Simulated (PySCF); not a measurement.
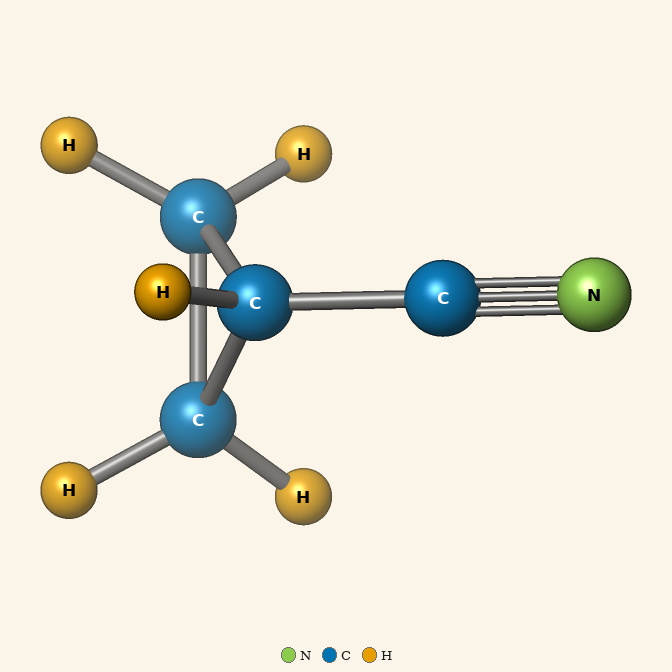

Orthographic view. Distant atoms are faded towards the background colour. Computed geometry: GFN2-xTB optimisation. No frequency run is at hand to confirm it as a minimum.

Q: Give the standard InChI.

A: InChI=1S/C4H5N/c5-3-4-1-2-4/h4H,1-2H2

Time and hardware: the TDDFT B3LYP/def2-SVPD run behind this (10 atoms in its input) took 8.5 s of wall time on one thread (processor not recorded).
